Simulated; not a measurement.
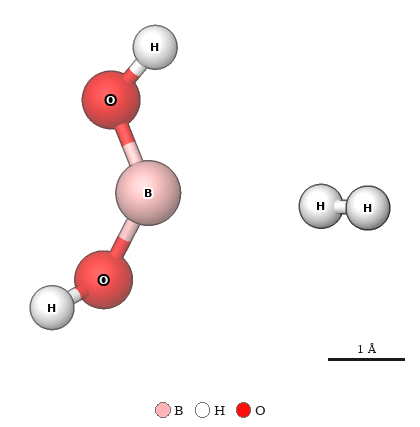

**Figure 1.** The input geometry (ball-and-stick view, seen at a tilt).

# Molecular dynamics of BH$_{4}$O$_{2}$ (part 1 of 3)

The run: molecular dynamics of BH$_{4}$O$_{2}$, multiplicity 2. Method and program: UKS PBE-D4/def2-SVP.

It belongs to a series of runs on one base structure; here: dynamics from the highest image of the converged band.

### Input
```yaml
crystal:
  periodic: [false, false, false]
  atoms:
    - { symbol: B, position_ang: [0.023762, -0.165912, -0.456645] }
    - { symbol: H, position_ang: [-0.067951, 0.062948, 2.330287] }
    - { symbol: O, position_ang: [1.222951, -0.024436, -1.083085] }
    - { symbol: H, position_ang: [1.742876, -0.838057, -1.203425] }
    - { symbol: O, position_ang: [-1.12943, -0.454527, -1.114814] }
    - { symbol: H, position_ang: [-1.886723, -0.474099, -0.501582] }
    - { symbol: H, position_ang: [-0.115384, 0.095483, 3.102865] }
magnetization:
  spin_polarized: true
  initial_magnetization: 1
basis:
  gaussian: { orbitals: def2-SVP }
hamiltonian:
  xc: pbe
  dispersion: d4
md:
  timestep: 0.5
  n_steps: 200
  ensemble: nve
  temperature: 300.0
  initial_velocities: maxwell_boltzmann
  seed: 9210
```

Hardware: 1 thread of Arm Neoverse V2, 24 GiB of memory available, shared host.

Launch command:
```bash
dft run input.yaml --threads 1 --pin off --max-ram 2048MiB --backend cpu --events-out ev --progress --plain --runs-dir out
```

### Log
```
Engine: dft, aarch64-unknown-linux-gnu
Functional definition: PBE
  parameter kappa = 0.804
  parameter beta = 0.06672455060314922
  exchange = pbe_x(kappa = kappa, mu = beta*pi^2/3)
  correlation = pbe_c(beta = beta)
672 factors; their error is unknown
mean field evaluation 1: about -4818.2178 eV, gradient 4.7e1 eV
mean field evaluation 2: about -4790.2490 eV, gradient 9.6e1 eV
mean field evaluation 4: about -4825.7865 eV, gradient 3.2e0 eV
mean field evaluation 8: about -4825.8223 eV, gradient 5.5e-2 eV
mean field -4825.82234353 eV, -177.3457000647 hartree, gradient 3.5e-5 eV, S^2 0.752370; 0 other end points of the search recorded, 0 dependent functions left out
the calculation of the forces begins
reference -4825.82237534 eV, -177.3457012339 hartree; 13, 12 occupied and 49, 50 virtual orbitals, 672 factors
md step     0: t =     0.00 fs  T =   300.0 K  F+E_penalty+E_count = -4825.88439821 eV  E_kin = 0.193890 eV  conserved = -4825.69050822 eV  (27 SCF iters)
these checks for a lower state are left out or cut short: starts, cluster_reference, orbital_swaps, neighbouring_geometries, increment
672 factors; their error is unknown
mean field evaluation 16: about -4825.8329 eV, gradient 7.4e-1 eV
mean field -4825.81780712 eV, -177.3455333548 hartree, gradient 7.5e-5 eV, S^2 0.752366; 0 other end points of the search recorded, 0 dependent functions left out
the calculation of the forces begins
reference -4825.81783890 eV, -177.3455345229 hartree; 13, 12 occupied and 49, 50 virtual orbitals, 672 factors
md step     1: t =     0.50 fs  T =   293.1 K  F+E_penalty+E_count = -4825.87980972 eV  E_kin = 0.189423 eV  conserved = -4825.69038624 eV  (28 SCF iters, 3 dispersion substeps)
[... from here on the SCF iterations and repeated set-up lines of each step are left out, up to the last step ...]
md step     2: t =     1.00 fs  T =   275.6 K  F+E_penalty+E_count = -4825.86815876 eV  E_kin = 0.178131 eV  conserved = -4825.69002814 eV  (28 SCF iters, 3 dispersion substeps)
md step     3: t =     1.50 fs  T =   255.9 K  F+E_penalty+E_count = -4825.85498869 eV  E_kin = 0.165362 eV  conserved = -4825.68962655 eV  (27 SCF iters, 3 dispersion substeps)
md step     4: t =     2.00 fs  T =   242.9 K  F+E_penalty+E_count = -4825.84643796 eV  E_kin = 0.157006 eV  conserved = -4825.68943174 eV  (27 SCF iters, 3 dispersion substeps)
md step     5: t =     2.50 fs  T =   241.3 K  F+E_penalty+E_count = -4825.84549923 eV  E_kin = 0.155936 eV  conserved = -4825.68956360 eV  (28 SCF iters, 3 dispersion substeps)
md step     6: t =     3.00 fs  T =   248.1 K  F+E_penalty+E_count = -4825.85023860 eV  E_kin = 0.160325 eV  conserved = -4825.68991394 eV  (27 SCF iters, 3 dispersion substeps)
md step     7: t =     3.50 fs  T =   255.5 K  F+E_penalty+E_count = -4825.85537453 eV  E_kin = 0.165132 eV  conserved = -4825.69024244 eV  (27 SCF iters, 3 dispersion substeps)
md step     8: t =     4.00 fs  T =   256.1 K  F+E_penalty+E_count = -4825.85585182 eV  E_kin = 0.165491 eV  conserved = -4825.69036128 eV  (27 SCF iters, 3 dispersion substeps)
md step     9: t =     4.50 fs  T =   246.8 K  F+E_penalty+E_count = -4825.84972471 eV  E_kin = 0.159489 eV  conserved = -4825.69023619 eV  (27 SCF iters, 3 dispersion substeps)
md step    10: t =     5.00 fs  T =   230.3 K  F+E_penalty+E_count = -4825.83878168 eV  E_kin = 0.148823 eV  conserved = -4825.68995909 eV  (29 SCF iters, 3 dispersion substeps)
md step    11: t =     5.50 fs  T =   212.8 K  F+E_penalty+E_count = -4825.82721285 eV  E_kin = 0.137547 eV  conserved = -4825.68966578 eV  (28 SCF iters, 3 dispersion substeps)
md step    12: t =     6.00 fs  T =   201.2 K  F+E_penalty+E_count = -4825.81952365 eV  E_kin = 0.130052 eV  conserved = -4825.68947149 eV  (27 SCF iters, 3 dispersion substeps)
md step    13: t =     6.50 fs  T =   200.0 K  F+E_penalty+E_count = -4825.81871589 eV  E_kin = 0.129275 eV  conserved = -4825.68944075 eV  (28 SCF iters, 3 dispersion substeps)
md step    14: t =     7.00 fs  T =   209.9 K  F+E_penalty+E_count = -4825.82524557 eV  E_kin = 0.135666 eV  conserved = -4825.68957919 eV  (28 SCF iters, 3 dispersion substeps)
md step    15: t =     7.50 fs  T =   227.6 K  F+E_penalty+E_count = -4825.83692819 eV  E_kin = 0.147095 eV  conserved = -4825.68983359 eV  (28 SCF iters, 3 dispersion substeps)
md step    16: t =     8.00 fs  T =   247.1 K  F+E_penalty+E_count = -4825.84979702 eV  E_kin = 0.159693 eV  conserved = -4825.69010387 eV  (28 SCF iters, 3 dispersion substeps)
md step    17: t =     8.50 fs  T =   262.2 K  F+E_penalty+E_count = -4825.85970295 eV  E_kin = 0.169428 eV  conserved = -4825.69027467 eV  (28 SCF iters, 3 dispersion substeps)
md step    18: t =     9.00 fs  T =   269.0 K  F+E_penalty+E_count = -4825.86411899 eV  E_kin = 0.173853 eV  conserved = -4825.69026600 eV  (28 SCF iters, 3 dispersion substeps)
md step    19: t =     9.50 fs  T =   268.1 K  F+E_penalty+E_count = -4825.86335358 eV  E_kin = 0.173274 eV  conserved = -4825.69007909 eV  (28 SCF iters, 3 dispersion substeps)
md step    20: t =    10.00 fs  T =   264.1 K  F+E_penalty+E_count = -4825.86047625 eV  E_kin = 0.170668 eV  conserved = -4825.68980859 eV  (28 SCF iters, 3 dispersion substeps)
md step    21: t =    10.50 fs  T =   263.4 K  F+E_penalty+E_count = -4825.85980968 eV  E_kin = 0.170207 eV  conserved = -4825.68960231 eV  (28 SCF iters, 3 dispersion substeps)
md step    22: t =    11.00 fs  T =   270.9 K  F+E_penalty+E_count = -4825.86463414 eV  E_kin = 0.175053 eV  conserved = -4825.68958110 eV  (28 SCF iters, 3 dispersion substeps)
md step    23: t =    11.50 fs  T =   287.2 K  F+E_penalty+E_count = -4825.87534468 eV  E_kin = 0.185585 eV  conserved = -4825.68975928 eV  (28 SCF iters, 3 dispersion substeps)
md step    24: t =    12.00 fs  T =   308.3 K  F+E_penalty+E_count = -4825.88925064 eV  E_kin = 0.199224 eV  conserved = -4825.69002666 eV  (27 SCF iters, 3 dispersion substeps)
md step    25: t =    12.50 fs  T =   328.0 K  F+E_penalty+E_count = -4825.90223585 eV  E_kin = 0.212011 eV  conserved = -4825.69022525 eV  (27 SCF iters, 3 dispersion substeps)
md step    26: t =    13.00 fs  T =   341.8 K  F+E_penalty+E_count = -4825.91114330 eV  E_kin = 0.220886 eV  conserved = -4825.69025714 eV  (28 SCF iters, 3 dispersion substeps)
md step    27: t =    13.50 fs  T =   348.4 K  F+E_penalty+E_count = -4825.91530022 eV  E_kin = 0.225169 eV  conserved = -4825.69013168 eV  (28 SCF iters, 3 dispersion substeps)
md step    28: t =    14.00 fs  T =   350.5 K  F+E_penalty+E_count = -4825.91645178 eV  E_kin = 0.226518 eV  conserved = -4825.68993356 eV  (28 SCF iters, 3 dispersion substeps)
md step    29: t =    14.50 fs  T =   352.4 K  F+E_penalty+E_count = -4825.91752626 eV  E_kin = 0.227766 eV  conserved = -4825.68976017 eV  (27 SCF iters, 3 dispersion substeps)
md step    30: t =    15.00 fs  T =   358.2 K  F+E_penalty+E_count = -4825.92114945 eV  E_kin = 0.231474 eV  conserved = -4825.68967508 eV  (28 SCF iters, 3 dispersion substeps)
md step    31: t =    15.50 fs  T =   369.7 K  F+E_penalty+E_count = -4825.92864329 eV  E_kin = 0.238953 eV  conserved = -4825.68969060 eV  (27 SCF iters, 3 dispersion substeps)
md step    32: t =    16.00 fs  T =   386.9 K  F+E_penalty+E_count = -4825.93980831 eV  E_kin = 0.250030 eV  conserved = -4825.68977811 eV  (27 SCF iters, 3 dispersion substeps)
md step    33: t =    16.50 fs  T =   407.6 K  F+E_penalty+E_count = -4825.95334868 eV  E_kin = 0.263452 eV  conserved = -4825.68989653 eV  (27 SCF iters, 3 dispersion substeps)
md step    34: t =    17.00 fs  T =   429.3 K  F+E_penalty+E_count = -4825.96750416 eV  E_kin = 0.277484 eV  conserved = -4825.69002008 eV  (28 SCF iters, 3 dispersion substeps)
md step    35: t =    17.50 fs  T =   449.2 K  F+E_penalty+E_count = -4825.98047568 eV  E_kin = 0.290339 eV  conserved = -4825.69013703 eV  (27 SCF iters, 3 dispersion substeps)
md step    36: t =    18.00 fs  T =   464.9 K  F+E_penalty+E_count = -4825.99065725 eV  E_kin = 0.300439 eV  conserved = -4825.69021858 eV  (28 SCF iters, 3 dispersion substeps)
md step    37: t =    18.50 fs  T =   474.9 K  F+E_penalty+E_count = -4825.99710556 eV  E_kin = 0.306902 eV  conserved = -4825.69020398 eV  (27 SCF iters, 3 dispersion substeps)
md step    38: t =    19.00 fs  T =   480.2 K  F+E_penalty+E_count = -4826.00038530 eV  E_kin = 0.310327 eV  conserved = -4825.69005870 eV  (28 SCF iters, 3 dispersion substeps)
md step    39: t =    19.50 fs  T =   484.5 K  F+E_penalty+E_count = -4826.00296149 eV  E_kin = 0.313110 eV  conserved = -4825.68985109 eV  (27 SCF iters, 3 dispersion substeps)
md step    40: t =    20.00 fs  T =   492.6 K  F+E_penalty+E_count = -4826.00810784 eV  E_kin = 0.318376 eV  conserved = -4825.68973153 eV  (28 SCF iters, 3 dispersion substeps)
md step    41: t =    20.50 fs  T =   507.3 K  F+E_penalty+E_count = -4826.01769873 eV  E_kin = 0.327899 eV  conserved = -4825.68979930 eV  (27 SCF iters, 3 dispersion substeps)
md step    42: t =    21.00 fs  T =   527.2 K  F+E_penalty+E_count = -4826.03076074 eV  E_kin = 0.340753 eV  conserved = -4825.69000788 eV  (27 SCF iters, 3 dispersion substeps)
md step    43: t =    21.50 fs  T =   547.6 K  F+E_penalty+E_count = -4826.04412558 eV  E_kin = 0.353908 eV  conserved = -4825.69021723 eV  (27 SCF iters, 3 dispersion substeps)
md step    44: t =    22.00 fs  T =   563.5 K  F+E_penalty+E_count = -4826.05448728 eV  E_kin = 0.364170 eV  conserved = -4825.69031747 eV  (28 SCF iters, 3 dispersion substeps)
md step    45: t =    22.50 fs  T =   572.2 K  F+E_penalty+E_count = -4826.06010273 eV  E_kin = 0.369813 eV  conserved = -4825.69028972 eV  (27 SCF iters, 3 dispersion substeps)
md step    46: t =    23.00 fs  T =   574.0 K  F+E_penalty+E_count = -4826.06118312 eV  E_kin = 0.371006 eV  conserved = -4825.69017719 eV  (28 SCF iters, 3 dispersion substeps)
md step    47: t =    23.50 fs  T =   571.4 K  F+E_penalty+E_count = -4826.05932013 eV  E_kin = 0.369290 eV  conserved = -4825.69002988 eV  (27 SCF iters, 3 dispersion substeps)
md step    48: t =    24.00 fs  T =   567.6 K  F+E_penalty+E_count = -4826.05673483 eV  E_kin = 0.366853 eV  conserved = -4825.68988177 eV  (30 SCF iters, 3 dispersion substeps)
md step    49: t =    24.50 fs  T =   566.2 K  F+E_penalty+E_count = -4826.05570749 eV  E_kin = 0.365940 eV  conserved = -4825.68976724 eV  (29 SCF iters, 3 dispersion substeps)
md step    50: t =    25.00 fs  T =   569.8 K  F+E_penalty+E_count = -4826.05798486 eV  E_kin = 0.368243 eV  conserved = -4825.68974156 eV  (29 SCF iters, 3 dispersion substeps)
md step    51: t =    25.50 fs  T =   578.8 K  F+E_penalty+E_count = -4826.06391638 eV  E_kin = 0.374055 eV  conserved = -4825.68986150 eV  (29 SCF iters, 3 dispersion substeps)
md step    52: t =    26.00 fs  T =   590.4 K  F+E_penalty+E_count = -4826.07166130 eV  E_kin = 0.381544 eV  conserved = -4825.69011747 eV  (29 SCF iters, 3 dispersion substeps)
md step    53: t =    26.50 fs  T =   598.9 K  F+E_penalty+E_count = -4826.07743191 eV  E_kin = 0.387044 eV  conserved = -4825.69038818 eV  (29 SCF iters, 3 dispersion substeps)
md step    54: t =    27.00 fs  T =   598.6 K  F+E_penalty+E_count = -4826.07737846 eV  E_kin = 0.386888 eV  conserved = -4825.69049060 eV  (29 SCF iters, 3 dispersion substeps)
md step    55: t =    27.50 fs  T =   587.9 K  F+E_penalty+E_count = -4826.07030708 eV  E_kin = 0.379991 eV  conserved = -4825.69031613 eV  (28 SCF iters, 3 dispersion substeps)
md step    56: t =    28.00 fs  T =   571.3 K  F+E_penalty+E_count = -4826.05920522 eV  E_kin = 0.369261 eV  conserved = -4825.68994406 eV  (28 SCF iters, 3 dispersion substeps)
md step    57: t =    28.50 fs  T =   557.6 K  F+E_penalty+E_count = -4826.04996199 eV  E_kin = 0.360351 eV  conserved = -4825.68961141 eV  (30 SCF iters, 3 dispersion substeps)
md step    58: t =    29.00 fs  T =   554.3 K  F+E_penalty+E_count = -4826.04778440 eV  E_kin = 0.358247 eV  conserved = -4825.68953762 eV  (29 SCF iters, 3 dispersion substeps)
md step    59: t =    29.50 fs  T =   563.4 K  F+E_penalty+E_count = -4826.05390560 eV  E_kin = 0.364152 eV  conserved = -4825.68975346 eV  (29 SCF iters, 3 dispersion substeps)
md step    60: t =    30.00 fs  T =   580.2 K  F+E_penalty+E_count = -4826.06507115 eV  E_kin = 0.374970 eV  conserved = -4825.69010114 eV  (28 SCF iters, 3 dispersion substeps)
md step    61: t =    30.50 fs  T =   596.4 K  F+E_penalty+E_count = -4826.07584778 eV  E_kin = 0.385466 eV  conserved = -4825.69038149 eV  (30 SCF iters, 3 dispersion substeps)
md step    62: t =    31.00 fs  T =   605.3 K  F+E_penalty+E_count = -4826.08166320 eV  E_kin = 0.391183 eV  conserved = -4825.69048003 eV  (29 SCF iters, 3 dispersion substeps)
md step    63: t =    31.50 fs  T =   603.9 K  F+E_penalty+E_count = -4826.08067367 eV  E_kin = 0.390288 eV  conserved = -4825.69038600 eV  (28 SCF iters, 3 dispersion substeps)
md step    64: t =    32.00 fs  T =   594.0 K  F+E_penalty+E_count = -4826.07405356 eV  E_kin = 0.383901 eV  conserved = -4825.69015305 eV  (27 SCF iters, 3 dispersion substeps)
md step    65: t =    32.50 fs  T =   580.7 K  F+E_penalty+E_count = -4826.06519548 eV  E_kin = 0.375322 eV  conserved = -4825.68987338 eV  (26 SCF iters, 3 dispersion substeps)
md step    66: t =    33.00 fs  T =   570.3 K  F+E_penalty+E_count = -4826.05823057 eV  E_kin = 0.368563 eV  conserved = -4825.68966707 eV  (26 SCF iters, 3 dispersion substeps)
md step    67: t =    33.50 fs  T =   567.0 K  F+E_penalty+E_count = -4826.05612892 eV  E_kin = 0.366482 eV  conserved = -4825.68964662 eV  (28 SCF iters, 3 dispersion substeps)
md step    68: t =    34.00 fs  T =   571.2 K  F+E_penalty+E_count = -4826.05899381 eV  E_kin = 0.369146 eV  conserved = -4825.68984782 eV  (26 SCF iters, 3 dispersion substeps)
md step    69: t =    34.50 fs  T =   577.7 K  F+E_penalty+E_count = -4826.06357334 eV  E_kin = 0.373388 eV  conserved = -4825.69018567 eV  (27 SCF iters, 3 dispersion substeps)
md step    70: t =    35.00 fs  T =   578.9 K  F+E_penalty+E_count = -4826.06461646 eV  E_kin = 0.374131 eV  conserved = -4825.69048516 eV  (28 SCF iters, 3 dispersion substeps)
md step    71: t =    35.50 fs  T =   567.9 K  F+E_penalty+E_count = -4826.05757528 eV  E_kin = 0.367002 eV  conserved = -4825.69057366 eV  (28 SCF iters, 3 dispersion substeps)
md step    72: t =    36.00 fs  T =   542.9 K  F+E_penalty+E_count = -4826.04124069 eV  E_kin = 0.350864 eV  conserved = -4825.69037679 eV  (28 SCF iters, 3 dispersion substeps)
md step    73: t =    36.50 fs  T =   508.8 K  F+E_penalty+E_count = -4826.01881889 eV  E_kin = 0.328843 eV  conserved = -4825.68997597 eV  (28 SCF iters, 3 dispersion substeps)
md step    74: t =    37.00 fs  T =   475.0 K  F+E_penalty+E_count = -4825.99659705 eV  E_kin = 0.307009 eV  conserved = -4825.68958765 eV  (28 SCF iters, 3 dispersion substeps)
md step    75: t =    37.50 fs  T =   450.5 K  F+E_penalty+E_count = -4825.98060566 eV  E_kin = 0.291166 eV  conserved = -4825.68943918 eV  (27 SCF iters, 3 dispersion substeps)
md step    76: t =    38.00 fs  T =   438.8 K  F+E_penalty+E_count = -4825.97318642 eV  E_kin = 0.283578 eV  conserved = -4825.68960854 eV  (27 SCF iters, 3 dispersion substeps)
md step    77: t =    38.50 fs  T =   436.1 K  F+E_penalty+E_count = -4825.97180775 eV  E_kin = 0.281838 eV  conserved = -4825.68997009 eV  (28 SCF iters, 3 dispersion substeps)
md step    78: t =    39.00 fs  T =   434.2 K  F+E_penalty+E_count = -4825.97091132 eV  E_kin = 0.280613 eV  conserved = -4825.69029788 eV  (28 SCF iters, 3 dispersion substeps)
md step    79: t =    39.50 fs  T =   425.3 K  F+E_penalty+E_count = -4825.96531901 eV  E_kin = 0.274902 eV  conserved = -4825.69041744 eV  (28 SCF iters, 3 dispersion substeps)
md step    80: t =    40.00 fs  T =   406.4 K  F+E_penalty+E_count = -4825.95295817 eV  E_kin = 0.262673 eV  conserved = -4825.69028549 eV  (28 SCF iters, 3 dispersion substeps)
md step    81: t =    40.50 fs  T =   380.1 K  F+E_penalty+E_count = -4825.93561678 eV  E_kin = 0.245632 eV  conserved = -4825.68998431 eV  (30 SCF iters, 3 dispersion substeps)
md step    82: t =    41.00 fs  T =   352.9 K  F+E_penalty+E_count = -4825.91772785 eV  E_kin = 0.228059 eV  conserved = -4825.68966914 eV  (28 SCF iters, 3 dispersion substeps)
md step    83: t =    41.50 fs  T =   331.9 K  F+E_penalty+E_count = -4825.90398824 eV  E_kin = 0.214497 eV  conserved = -4825.68949166 eV  (28 SCF iters, 3 dispersion substeps)
md step    84: t =    42.00 fs  T =   321.1 K  F+E_penalty+E_count = -4825.89703048 eV  E_kin = 0.207509 eV  conserved = -4825.68952168 eV  (28 SCF iters, 3 dispersion substeps)
md step    85: t =    42.50 fs  T =   319.7 K  F+E_penalty+E_count = -4825.89632902 eV  E_kin = 0.206607 eV  conserved = -4825.68972158 eV  (26 SCF iters, 3 dispersion substeps)
md step    86: t =    43.00 fs  T =   323.0 K  F+E_penalty+E_count = -4825.89874758 eV  E_kin = 0.208761 eV  conserved = -4825.68998702 eV  (30 SCF iters, 3 dispersion substeps)
md step    87: t =    43.50 fs  T =   324.8 K  F+E_penalty+E_count = -4825.90014008 eV  E_kin = 0.209930 eV  conserved = -4825.69021042 eV  (30 SCF iters, 3 dispersion substeps)
md step    88: t =    44.00 fs  T =   319.9 K  F+E_penalty+E_count = -4825.89706608 eV  E_kin = 0.206754 eV  conserved = -4825.69031174 eV  (30 SCF iters, 3 dispersion substeps)
md step    89: t =    44.50 fs  T =   306.1 K  F+E_penalty+E_count = -4825.88807901 eV  E_kin = 0.197833 eV  conserved = -4825.69024610 eV  (30 SCF iters, 3 dispersion substeps)
md step    90: t =    45.00 fs  T =   285.3 K  F+E_penalty+E_count = -4825.87440076 eV  E_kin = 0.184380 eV  conserved = -4825.69002084 eV  (30 SCF iters, 3 dispersion substeps)
md step    91: t =    45.50 fs  T =   263.0 K  F+E_penalty+E_count = -4825.85970908 eV  E_kin = 0.169984 eV  conserved = -4825.68972472 eV  (30 SCF iters, 3 dispersion substeps)
md step    92: t =    46.00 fs  T =   246.3 K  F+E_penalty+E_count = -4825.84867365 eV  E_kin = 0.159156 eV  conserved = -4825.68951742 eV  (30 SCF iters, 3 dispersion substeps)
md step    93: t =    46.50 fs  T =   239.8 K  F+E_penalty+E_count = -4825.84449616 eV  E_kin = 0.154958 eV  conserved = -4825.68953778 eV  (30 SCF iters, 3 dispersion substeps)
md step    94: t =    47.00 fs  T =   243.0 K  F+E_penalty+E_count = -4825.84685259 eV  E_kin = 0.157067 eV  conserved = -4825.68978522 eV  (30 SCF iters, 3 dispersion substeps)
md step    95: t =    47.50 fs  T =   250.4 K  F+E_penalty+E_count = -4825.85193947 eV  E_kin = 0.161839 eV  conserved = -4825.69010025 eV  (30 SCF iters, 3 dispersion substeps)
md step    96: t =    48.00 fs  T =   254.7 K  F+E_penalty+E_count = -4825.85486933 eV  E_kin = 0.164586 eV  conserved = -4825.69028349 eV  (31 SCF iters, 3 dispersion substeps)
md step    97: t =    48.50 fs  T =   251.3 K  F+E_penalty+E_count = -4825.85266961 eV  E_kin = 0.162425 eV  conserved = -4825.69024488 eV  (31 SCF iters, 3 dispersion substeps)
md step    98: t =    49.00 fs  T =   240.8 K  F+E_penalty+E_count = -4825.84569493 eV  E_kin = 0.155645 eV  conserved = -4825.69004956 eV  (30 SCF iters, 3 dispersion substeps)
md step    99: t =    49.50 fs  T =   227.3 K  F+E_penalty+E_count = -4825.83673803 eV  E_kin = 0.146899 eV  conserved = -4825.68983883 eV  (30 SCF iters, 3 dispersion substeps)
md step   100: t =    50.00 fs  T =   215.5 K  F+E_penalty+E_count = -4825.82896284 eV  E_kin = 0.139250 eV  conserved = -4825.68971309 eV  (30 SCF iters, 3 dispersion substeps)
md step   101: t =    50.50 fs  T =   208.4 K  F+E_penalty+E_count = -4825.82436091 eV  E_kin = 0.134678 eV  conserved = -4825.68968320 eV  (31 SCF iters, 3 dispersion substeps)
md step   102: t =    51.00 fs  T =   207.0 K  F+E_penalty+E_count = -4825.82348482 eV  E_kin = 0.133773 eV  conserved = -4825.68971169 eV  (28 SCF iters, 3 dispersion substeps)
md step   103: t =    51.50 fs  T =   210.7 K  F+E_penalty+E_count = -4825.82593734 eV  E_kin = 0.136165 eV  conserved = -4825.68977208 eV  (27 SCF iters, 3 dispersion substeps)
```

The PBE-D4/def2-SVP dynamics run behind this (7 atoms in its input) needed 5.2 min of wall time on one thread of Arm Neoverse V2. The machine was shared, so the time is rough. The program was a development build.
